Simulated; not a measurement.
# PtSe2 monolayer (1T): modes against uniaxial strain along a, the zigzag direction, with the width clamped, part 2 of 2

Aim: how do the optical modes of PtSe2 monolayer (1T) shift and split under this strain?

DFT PBE, scalar-relativistic, plane waves, PAW; PAW set soft_1.

So far. Step 4 (Tight relaxation): The largest force component left is 0.30 meV/Å, within the tolerances set.

### Step 5. Zone-centre response at rest

Phonons follow from the second derivative of the energy, found here by linear response.

The modes at rest are the reference of the series.

Contents of input.yaml:

```yaml
crystal:
  lattice:
    - [3.7481554773, 0.0, 0.0]
    - [-1.8740777386, 3.2459978606, 0.0]
    - [0.0, 0.0, 29.9272]
  atoms:
    - { symbol: Pt, position: [0.0, 0.0, 0.3341441899] }
    - { symbol: Se, position: [0.3333333333, 0.6666666667, 0.3778510869] }
    - { symbol: Se, position: [0.6666666667, 0.3333333333, 0.2904372929] }
  periodic: [true, true, false]
kpoints:
  mp_grid: { grid: [9, 9, 1] }
hamiltonian:
  xc: pbe
  pseudopotentials: { kind: paw, paw: { folder: soft_1 } }
scf:
  occupations: { method: fixed }
output:
  eigenvalues: true
phonons:
  method: dfpt
```

Started as:

```bash
dft run input.yaml --threads 4 --pin off --max-ram 16384MiB --backend cpu --events-out ev --progress --plain --runs-dir out
```

Numbers of over 12 decimals in the logs are rounded to 6 here.

The log of the run:

```text
Warning: crystal.symmetry: narrowed to the stabiliser of the run's FFT grids — unitary ops 12 → 6. A phonons.method: dfpt run fills in the rows of the dynamical matrix that it does not solve by its symmetry operations, which is exact only for operations that map its FFT grids onto themselves: filled in by any other, the frequencies could depend on the order in which like atoms are typed, or, by more than the grids' own error, on where the crystal sits among the grids' points. Excluded: 6 operations. The run can therefore solve more perturbations, solve them on more k-points, or both, and cost more. [rest of the remark cut]
[...]
Crystal: 3 atoms, lattice volume = 364.109 Å³
Basis set: ecut = 420 eV, 7133 PW (Γ), exchange–correlation on 54×54×432 points (8 copies of the dense FFT grid, shifted against one another)
Bands: 30, of which v1, the nominal top of the filled ones, is band 25 counted from 1 (24 counted from 0)
Symmetry: 12 space group operations
k-points: 25 of 81 (irreducible under 2 space group operations, time reversal used)
[...]
SCF iter   1: F=—  HF=-23464.887322 eV  |F-HF|=—  |Δ(HF+E_count)|=         —  Δρ=3.36e-2  dr2=4.55e0  ethr=3.10e-3  ⟨swp⟩=6.1  Hψ=3074  notcnv=0  defer=74
[...]
SCF iter  11: F=-23464.071143 eV  HF=-23464.071143 eV  |F-HF|=5.82e-11  |Δ(HF+E_count)|=  5.20e-10  Δρ=5.88e-8  dr2=1.80e-11  ethr=1.00e-12  ⟨swp⟩=27.2  Hψ=7421  notcnv=0
SCF 1 converged in 11 iterations: F = -23464.071143 eV  dr2 = 1.80e-11
[...]
DFPT response loops at Γ: preconditioner auto → none (the input reference at scf.mixing.eps_inf says where Resta's filter doesn't serve); β = 0.50; Broyden in place of MSR1
SCF converged after 11 iterations
Free energy (F): -23464.071143 eV
[...]
Internal energy: -23464.071143 eV  (E = F + TS)
E sigma→0 (E₀):  -23464.071143 eV
Fermi energy:    -5.730685 eV
[...]
--- Band table (eV; the first three rows and the last of 25) ---
  k-point 0: bands = [... 21 lower, -6.9139, -6.2765, -5.7307, -5.7307, -2.7765, -2.7765, -1.2073 (-1.2074°), -0.4557, ... 1 higher]
  k-point 1: bands = [... 21 lower, -7.3261, -6.0627, -5.7947, -5.7372, -3.5345, -2.9536, -0.7709 (-0.7711°), -0.2487, ... 1 higher]
  k-point 2: bands = [... 21 lower, -7.8218, -6.1098, -5.9628, -5.8515, -4.3410, -3.1588, -0.0611 (-0.0615°), 0.0823, ... 1 higher]
  k-point 24: bands = [... 21 lower, -7.8710, -7.2803, -6.9776, -5.9585, -4.1527, -3.5506, 0.3507 (0.3507°), 0.9386, ... 1 higher]
  ° read free of the cell's end (the report's vacuum.weakly_bound_levels)
--- Phonons (Γ-DFPT): 6 representative perturbations + reference, on 25 of 81 k-points (Σ response iterations 28) ---
  ASR residual: 2.032e-4 → 0.000e0 eV/Å²; symmetrization residual: 5.675e-5 eV/Å²
  The last average, over the group as it would stand without the narrowing to the FFT grids, took up to 3.089e-6 eV/Å² of the zone centre's force constants
  ASR residual per site (eV/Å²): 2.03e-4 5.77e-5 5.96e-5
  Γ frequencies (cm⁻¹): 0.00 0.00 0.00 170.20 170.20 196.77 214.00 214.00 222.40
  non-analytic LO–TO correction: not included (Born effective charges unavailable; polar crystals: no LO–TO splitting at Γ)
```

Wall time 53 s (4 threads of Arm Neoverse V2, shared host); peak memory 1.4 GiB.

Numbers from this step:

- sum-rule residual before enforcement: 2.03e-4 eV/Å²
- point group: -3m
- highest optical mode at the zone centre (no LO-TO term): 222.4 cm⁻¹
- lowest optical zone-centre mode: 170.2 cm⁻¹

Without the LO-TO term. Patterns of degenerate modes are one choice out of their space. The modes at Γ (shares of kinetic energy by element, %):

| mode | frequency (cm⁻¹) | symmetry | Pt % | Se % |
| --- | --- | --- | --- | --- |
| 1 | 0.0 | acoustic | 55 | 45 |
| 2 | 0.0 | acoustic | 55 | 45 |
| 3 | 0.0 | acoustic | 55 | 45 |
| 4 | 170.2 | Eg | 0 | 100 |
| 5 | 170.2 | Eg | 0 | 100 |
| 6 | 196.8 | A1g | 0 | 100 |
| 7 | 214.0 | Eu | 45 | 55 |
| 8 | 214.0 | Eu | 45 | 55 |
| 9 | 222.4 | A2u | 45 | 55 |

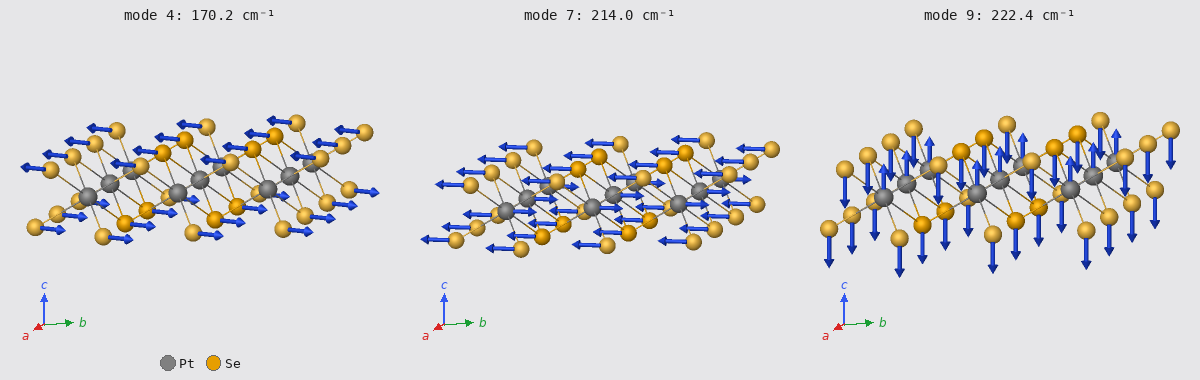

Displacement patterns of modes 4, 7 and 9 at Γ; arrows are exaggerated. 2×2×1 cells are drawn. Some periodic images of atoms are drawn too.

Before it was imposed, the acoustic sum rule was missed by 2.0e-4 eV/Å². Small misses are needed for a sound result but don't prove that mesh and cutoff are converged. The lowest optical mode is real, 170 cm⁻¹.

### Step 6. Relaxation of a member: uniaxial strain of +5 % along a, the zigzag direction, with the width clamped

The cell takes a uniaxial strain of +5 % along a, the zigzag direction, with the width clamped. The cell is held, and the atoms relax in it.

Contents of input.yaml:

```yaml
crystal:
  lattice:
    - [3.9355632512, 0.0, 0.0]
    - [-1.9677816256, 3.2459978606, 0.0]
    - [0.0, 0.0, 29.9272]
  atoms:
    - { symbol: Pt, position: [0.0, 0.0, 0.3341441899] }
    - { symbol: Se, position: [0.3369447204, 0.6738894408, 0.3765168829] }
    - { symbol: Se, position: [0.6630552796, 0.3261105592, 0.2917714969] }
  periodic: [true, true, false]
kpoints:
  mp_grid: { grid: [9, 9, 1] }
hamiltonian:
  xc: pbe
  pseudopotentials: { kind: paw, paw: { folder: soft_1 } }
scf:
  occupations: { method: gaussian, width: 0.02 }
output:
  forces: true
  stress: true
  eigenvalues: true
relax:
  adjacent_minimum: "off"
  f_tol: 0.001
  max_steps: 60
```

The log of the run:

```text
[...]
--- Relaxed structure (4 steps of the walk, 3 accepted, 0 SCFs on fresh bases) ---
  F+E_penalty+E_count = -23464.00480674 eV   max|allowed force component| = 1.277e-4 eV/Å
  cell:  # Å, volume = 382.3149 Å³
    - [3.9355632512, 0.0, 0.0]
    - [-1.9677816256, 3.2459978606, 0.0]
    - [0.0, 0.0, 29.9272]
  atoms:
    - { symbol: Pt, position: [0.0, 0.0, 0.3341441899] }
    - { symbol: Se, position: [0.337679, 0.675358, 0.376200] }
    - { symbol: Se, position: [0.662321, 0.324642, 0.292089] }
[key lines of the parts left out:]
SCF converged after 5 iterations
Free energy (F): -23464.004807 eV
Fermi energy:    -5.040684 eV
P = ½ c Tr σ = -2.1316 N/m
```

The job ended after 16 s (4 threads; peak memory 0.78 GiB).

Relaxation path:

```csv
step,energy less that of the first step (eV),largest force component (eV/Å)
1,0.0000,0.0981
2,0.0007,0.1367
3,-0.0011,0.0044
4,-0.0011,0.0001
```

Relaxation step 2 was tried and not accepted.

The run keeps the 4 symmetry operations that it works with, so distortions that break them were not tested.

The atoms that moved most (Å):

```
atom     dx      dy      dz  length
 Se3  0.000  -0.005   0.009   0.011
 Se2  0.000   0.005  -0.009   0.011
```

The relaxed structure:

```xyz
3
Lattice="3.9356 0.0000 0.0000 -1.9678 3.2460 0.0000 0.0000 0.0000 29.9272" Properties=species:S:1:pos:R:3
Pt    0.0000    0.0000   10.0000
Se    0.0000    2.1922   11.2586
Se    1.9678    1.0538    8.7414
```

This step gave:

```yaml
gap_on_the_k_mesh: 1.142 eV
area_per_atom: 4.258 Å²
```

The largest force component left is 0.13 meV/Å.

### Step 7. Modes of this member: uniaxial strain of +5 % along a, the zigzag direction, with the width clamped

The zone-centre modes follow for uniaxial strain of +5 % along a, the zigzag direction, with the width clamped.

input.yaml, the sections that differ from step 6:

```yaml
crystal:
  lattice:
    - [3.9355632512, 0.0, 0.0]
    - [-1.9677816256, 3.2459978606, 0.0]
    - [0.0, 0.0, 29.9272]
  atoms:
    - { symbol: Pt, position: [0.0, 0.0, 0.3341441899] }
    - { symbol: Se, position: [0.3376791971, 0.6753583942, 0.3761997475] }
    - { symbol: Se, position: [0.6623208029, 0.3246416058, 0.2920886323] }
  periodic: [true, true, false]
scf:
  occupations: { method: fixed }
output:
  eigenvalues: true
phonons:
  method: dfpt
# kpoints, hamiltonian: as in step 6
# relax: removed
```

The log of the run:

```text
[...]
Crystal: 3 atoms, lattice volume = 382.315 Å³
Basis set: ecut = 420 eV, 7537 PW (Γ), exchange–correlation on 54×54×432 points (8 copies of the dense FFT grid, shifted against one another)
Bands: 30, of which v1, the nominal top of the filled ones, is band 25 counted from 1 (24 counted from 0)
Symmetry: 4 space group operations
k-points: 25 of 81 (irreducible under 2 space group operations, time reversal used)
[...]
SCF iter   1: F=—  HF=-23464.824373 eV  |F-HF|=—  |Δ(HF+E_count)|=         —  Δρ=3.29e-2  dr2=4.70e0  ethr=3.10e-3  ⟨swp⟩=6.0  Hψ=3054  notcnv=0  defer=72
[...]
SCF iter  11: F=-23464.004807 eV  HF=-23464.004807 eV  |F-HF|=2.62e-10  |Δ(HF+E_count)|=  4.62e-10  Δρ=4.13e-8  dr2=6.40e-12  ethr=1.00e-12  ⟨swp⟩=27.2  Hψ=7247  notcnv=0
SCF 1 converged in 11 iterations: F = -23464.004807 eV  dr2 = 6.40e-12
[...]
SCF converged after 11 iterations
Free energy (F): -23464.004807 eV
[...]
Internal energy: -23464.004807 eV  (E = F + TS)
E sigma→0 (E₀):  -23464.004807 eV
Fermi energy:    -5.611624 eV
[...]
--- Band table (eV; the first three rows and the last of 25) ---
  k-point 0: bands = [... 21 lower, -6.8212, -6.2281, -6.0520, -5.7284, -2.9716, -2.9572, -1.3522 (-1.3522°), -0.5048, ... 1 higher]
  k-point 1: bands = [... 21 lower, -7.2488, -6.0568, -5.9999, -5.7695, -3.6482, -3.1375, -0.8840 (-0.8841°), -0.2587, ... 1 higher]
  k-point 2: bands = [... 21 lower, -7.7216, -6.2822, -6.1755, -5.6116, -4.4404, -3.3382, -0.2772 (-0.2772°), -0.0264, ... 1 higher]
  k-point 24: bands = [... 21 lower, -8.0752, -7.1068, -7.0172, -6.0398, -4.0776, -3.8953, 0.3927 (0.3927°), 0.8582, ... 1 higher]
  ° read free of the cell's end (the report's vacuum.weakly_bound_levels)
[...]
ASR residual: 1.369e-4 → 0.000e0 eV/Å²; symmetrization residual: 2.091e-5 eV/Å²
[...]
ASR residual per site (eV/Å²): 1.37e-4 2.62e-5 3.08e-5
  Γ frequencies (cm⁻¹): 0.00 0.00 0.00 160.61 170.60 190.43 192.72 203.48 218.84
[...]
```

Elapsed: 78 s, on 4 threads; peak memory 1.4 GiB; 4.9 min of CPU time.

This step gave:

```yaml
sum_rule_residual_before_enforcement: 1.37e-4 eV/Å²
point_group: 2/m
highest_optical_mode_at_the_zone_centre_no_lo_to_term: 218.8 cm⁻¹
lowest_optical_zone_centre_mode: 160.6 cm⁻¹
```

Without the LO-TO term. Patterns of degenerate modes are one choice out of their space. The modes at Γ (shares of kinetic energy by element, %):

| mode | frequency (cm⁻¹) | symmetry | Pt % | Se % |
| --- | --- | --- | --- | --- |
| 1 | 0.0 | acoustic | 55 | 45 |
| 2 | 0.0 | acoustic | 55 | 45 |
| 3 | 0.0 | acoustic | 55 | 45 |
| 4 | 160.6 | Bg | 0 | 100 |
| 5 | 170.6 | Ag | 0 | 100 |
| 6 | 190.4 | Ag | 0 | 100 |
| 7 | 192.7 | Au | 45 | 55 |
| 8 | 203.5 | Bu | 45 | 55 |
| 9 | 218.8 | Bu | 45 | 55 |

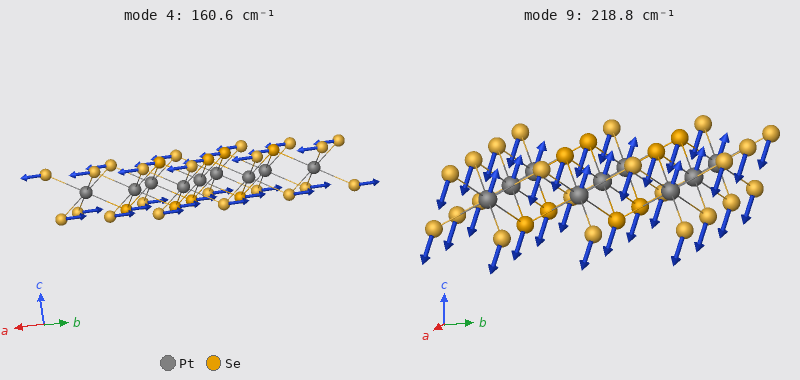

Displacement patterns of modes 4 and 9 at Γ; arrows are exaggerated. 2×2×1 cells are drawn. Some periodic images of atoms are drawn too.

The lowest optical mode is real, 161 cm⁻¹, and the highest lies at 218.8 cm⁻¹.

### Step 8. A member of the series: uniaxial strain of -3 % along a, the zigzag direction, with the width clamped

The cell takes a uniaxial strain of -3 % along a, the zigzag direction, with the width clamped. The cell is held, and the atoms relax in it.

Contents of input.yaml:

```yaml
crystal:
  lattice:
    - [3.6357108129, 0.0, 0.0]
    - [-1.8178554064, 3.2459978606, 0.0]
    - [0.0, 0.0, 29.9272]
  atoms:
    - { symbol: Pt, position: [0.0, 0.0, 0.3341441899] }
    - { symbol: Se, position: [0.3311323909, 0.6622647817, 0.378554447] }
    - { symbol: Se, position: [0.6688676091, 0.3377352183, 0.2897339328] }
  periodic: [true, true, false]
kpoints:
  mp_grid: { grid: [9, 9, 1] }
hamiltonian:
  xc: pbe
  pseudopotentials: { kind: paw, paw: { folder: soft_1 } }
scf:
  occupations: { method: gaussian, width: 0.02 }
output:
  forces: true
  stress: true
  eigenvalues: true
relax:
  adjacent_minimum: "off"
  f_tol: 0.001
  max_steps: 60
```

The log of the run:

```text
[...]
Crystal: 3 atoms, lattice volume = 353.186 Å³
Basis set: ecut = 420 eV, 6905 PW (Γ), exchange–correlation on 50×50×432 points (8 copies of the dense FFT grid, shifted against one another)
Bands: 30, of which v1, the nominal top of the filled ones, is band 25 counted from 1 (24 counted from 0)
Symmetry: 4 space group operations
[...]
--- Relaxed structure (5 steps of the walk, 5 accepted, 0 SCFs on fresh bases) ---
  F+E_penalty+E_count = -23464.04610536 eV   max|allowed force component| = 1.885e-4 eV/Å
  cell:  # Å, volume = 353.1861 Å³
    - [3.6357108129, -2.8001443827702082e-11, 0.0]
    - [-1.817855406425, 3.245998, 0.0]
    - [0.0, 0.0, 29.9272]
  atoms:
    - { symbol: Pt, position: [0, 0, 0.3341441899] }
    - { symbol: Se, position: [0.329937, 0.659875, 0.378915] }
    - { symbol: Se, position: [0.670063, 0.340125, 0.289373] }
[key lines of the parts left out:]
SCF converged after 2 iterations
Free energy (F): -23464.046105 eV
Fermi energy:    -4.895555 eV
P = ½ c Tr σ = 1.4194 N/m
```

Run time: 17 s. Hardware: 4 threads; peak memory 0.75 GiB; 63 s of CPU time.

The steps of the relaxation:

| step | energy less that of the first step (eV) | largest force component (eV/Å) |
| --- | --- | --- |
| 1 | 0.0000 | 0.1282 |
| 2 | -0.0007 | 0.1174 |
| 3 | -0.0019 | 0.0081 |
| 4 | -0.0019 | 0.0002 |
| 5 | -0.0019 | 0.0002 |

Forces are held to the 4 operations that the run works with; a distortion that breaks them can't arise in this run.

The atoms that moved most (Å):

```csv
atom,dx,dy,dz,length
Se3,0.000,0.008,-0.011,0.013
Se2,0.000,-0.008,0.011,0.013
```

The relaxed structure:

```xyz
3
Lattice="3.6357 0.0000 0.0000 -1.8179 3.2460 0.0000 0.0000 0.0000 29.9272" Properties=species:S:1:pos:R:3
Pt    0.0000    0.0000   10.0000
Se    0.0000    2.1420   11.3399
Se    1.8179    1.1040    8.6601
```

Numbers from this step:

```
gap on the k-mesh : 1.188 eV
area per atom     : 3.934 Å²
```

The largest force component left is 0.19 meV/Å.

### Step 9. Zone-centre modes of the member: uniaxial strain of -3 % along a, the zigzag direction, with the width clamped

The zone-centre modes follow for uniaxial strain of -3 % along a, the zigzag direction, with the width clamped.

input.yaml, the sections that differ from step 8:

```yaml
crystal:
  lattice:
    - [3.6357108129, 0.0, 0.0]
    - [-1.8178554064, 3.2459978606, 0.0]
    - [0.0, 0.0, 29.9272]
  atoms:
    - { symbol: Pt, position: [0.0, 0.0, 0.3341441899] }
    - { symbol: Se, position: [0.329937302, 0.659874604, 0.3789153276] }
    - { symbol: Se, position: [0.670062698, 0.340125396, 0.2893730522] }
  periodic: [true, true, false]
scf:
  occupations: { method: fixed }
output:
  eigenvalues: true
phonons:
  method: dfpt
# kpoints, hamiltonian: as in step 8
# relax: removed
```

The log of the run:

```text
[...]
Crystal: 3 atoms, lattice volume = 353.186 Å³
Basis set: ecut = 420 eV, 6905 PW (Γ), exchange–correlation on 50×50×432 points (8 copies of the dense FFT grid, shifted against one another)
Bands: 30, of which v1, the nominal top of the filled ones, is band 25 counted from 1 (24 counted from 0)
Symmetry: 4 space group operations
[...]
k-point 24: bands = [... 21 lower, -7.6922, -7.3858, -6.9175, -5.9209, -4.2077, -3.3406, 0.3238 (0.3239°), 0.9889, ... 1 higher]
  ° read free of the cell's end (the report's vacuum.weakly_bound_levels)
[...]
ASR residual: 1.623e-4 → 0.000e0 eV/Å²; symmetrization residual: 2.283e-5 eV/Å²
[...]
ASR residual per site (eV/Å²): 1.62e-4 7.56e-5 8.87e-5
  Γ frequencies (cm⁻¹): 0.00 0.00 0.00 170.18 172.81 199.98 218.13 223.38 223.89
[...]
[key lines of the parts left out:]
SCF converged after 11 iterations
Free energy (F): -23464.046105 eV
Fermi energy:    -5.489516 eV
```

The job ended after 68 s (4 threads; peak memory 1.3 GiB).

This step gave:

- sum-rule residual before enforcement: 1.62e-4 eV/Å²
- highest optical mode at the zone centre (no LO-TO term): 223.9 cm⁻¹
- lowest optical zone-centre mode: 170.2 cm⁻¹

Without the LO-TO term. Patterns of degenerate modes are one choice out of their space. The modes at Γ (shares of kinetic energy by element, %):

```
mode  frequency (cm⁻¹)  symmetry  Pt %  Se %
   1               0.0  acoustic    55    45
   2               0.0  acoustic    55    45
   3               0.0  acoustic    55    45
   4             170.2        Ag     0   100
   5             172.8        Bg     0   100
   6             200.0        Ag     0   100
   7             218.1        Bu    45    55
   8             223.4        Au    45    55
   9             223.9        Bu    45    55
```

The lowest optical mode is real, 170 cm⁻¹, and the highest lies at 223.9 cm⁻¹.

### Step 10. The series together

The members are set side by side, also those not shown above.

Energies are extrapolated to zero smearing, and E0 is that at rest; the cell is clamped and the atoms are relaxed. State of the crystal along the series:

| strain (%) | E - E0 (meV/atom) | gap on mesh (eV) |
| --- | --- | --- |
| -3 | 8.346 | 1.188 |
| -2 | 3.697 | 1.261 |
| -1 | 0.9236 | 1.328 |
| 0 | 0 | 1.39 |
| 1 | 0.9052 | 1.369 |
| 2 | 3.608 | 1.346 |
| 3 | 8.069 | 1.287 |
| 4 | 14.25 | 1.214 |
| 5 | 22.11 | 1.142 |

Optical modes are counted from below at rest and tracked from member to member by their patterns, and modes that stay within 0.3 cm⁻¹ of each other stand once; labels, where given, are those at rest, then, where named, those of the strained cell; the cell is clamped and the atoms are relaxed. Optical modes along the series:

```csv
strain (%),optical mode 1 Eg to Bg single part (cm⁻¹),optical mode 2 Eg to Ag single part (cm⁻¹),optical mode 3 A1g to Ag (cm⁻¹),optical mode 4 Eu to Au single part (cm⁻¹),optical mode 5 Eu to Bu single part (cm⁻¹),optical mode 6 A2u to Bu (cm⁻¹)
-3,172.8,170.2,200,223.4,218.1,223.9
-2,172.2,170.2,199,220.6,216.9,223.5
-1,171.3,170.2,197.9,217.5,215.5,223
0,170.2,170.2,196.8,214,214,222.4
1,168.8,170.2,195.6,210.3,212.3,221.8
2,167.2,170.3,194.4,206.2,210.4,221.1
3,165.2,170.4,193.1,201.9,208.4,220.3
4,163.1,170.5,191.8,197.4,206,219.6
5,160.6,170.6,190.4,192.7,203.5,218.8
```

Value and slope at zero strain of a cubic (a lower polynomial where under five rows exist) through the rows within 2 % of rest. Slopes at rest:

```
                               mode  frequency (cm⁻¹)  shift per percent of strain (cm⁻¹)
optical mode 1 Eg to Bg single part             170.2                               -1.27
optical mode 2 Eg to Ag single part             170.2                                0.03
           optical mode 3 A1g to Ag             196.8                               -1.16
optical mode 4 Eu to Au single part               214                                -3.6
optical mode 5 Eu to Bu single part               214                               -1.59
           optical mode 6 A2u to Bu             222.4                               -0.62
```

### Step 11. Results

```yaml
members: 9
highest_optical_mode_at_the_zone_centre_no_lo_to_term_at_rest: 222.4 cm⁻¹
optical_mode_3_a1g_to_ag_shift_per_percent: -1.16 cm⁻¹
optical_mode_4_eu_to_au_single_part_shift_per_percent: -3.60 cm⁻¹
optical_mode_5_eu_to_bu_single_part_shift_per_percent: -1.59 cm⁻¹
optical_mode_6_a2u_to_bu_shift_per_percent: -0.62 cm⁻¹
```

In words: The strain lowers the symmetry: the level at 214.0 cm⁻¹ splits, into 192.7 and 203.5 cm⁻¹ at +5 %. The fastest shift in the table of slopes is -3.6 cm⁻¹ for each percent (optical mode 4 Eu to Au single part). The width is clamped, so the contraction across the strain that a free sheet shows is left out. These are harmonic frequencies at zero temperature: anharmonic shifts, linewidths and thermal expansion are left out. Spin-orbit coupling is left out, which can matter for the heavy elements here. The starting cell was built on a prototype and not taken from a measurement. Only the zone centre was solved, so an instability at another wavevector cannot show here. In a sheet the LO-TO splitting vanishes at the zone centre, so no such term is missing here. The program warns in at least one run that the printed band levels were not confirmed.

[Logs are printed without paths, hosts, clocks, repeated set-up lines and the standing remarks that a program may print on its own settings, such as how far it seeks lower states.]

[Hosts, paths, dates, database ids (printed as entryN), source tags and the programs' standing remarks are cut or masked in the printed files.]
